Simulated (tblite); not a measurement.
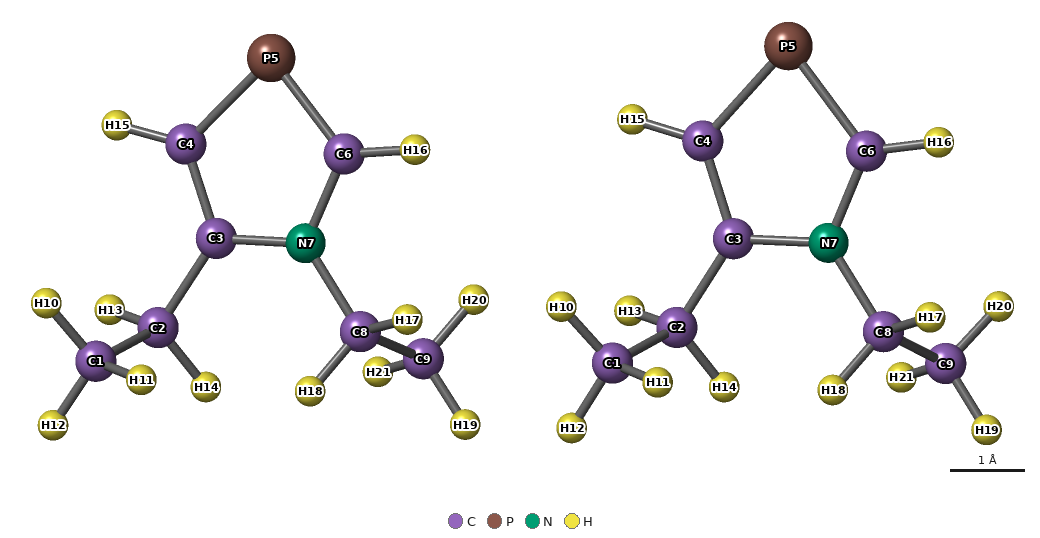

Two geometries of C₇H₁₂NP, drawn at one scale. One is the start of a relaxation, the other its converged end. Style: ball-and-stick. Shown face on.

These are results of tblite 0.8.0, GFN2-xTB geometry optimisation, gas phase, not measurements. 

**Which geometry has the lower energy?**

The left one is the relaxed one. After 46 geometry steps the energy has fallen by 11.8 kcal/mol. P5 moves most after the best rigid fit: 0.17 Å. By element the largest moves are P 0.17 Å, H 0.16 Å, C 0.10 Å, N 0.05 Å. Near-neighbour distances that change, for instance: P5–C6 1.836 → 1.712 Å, C4–P5 1.826 → 1.755 Å, C3–N7 1.408 → 1.362 Å, C3–C4 1.406 → 1.367 Å. Bond angles that change, for instance: P5–C4–H15 118.7° → 123.9°, P5–C6–H16 121.9° → 126.8°, C4–P5–C6 83.0° → 87.8°. The run took 0.29 s on 1 thread of Arm Neoverse V2, with other jobs on the host.
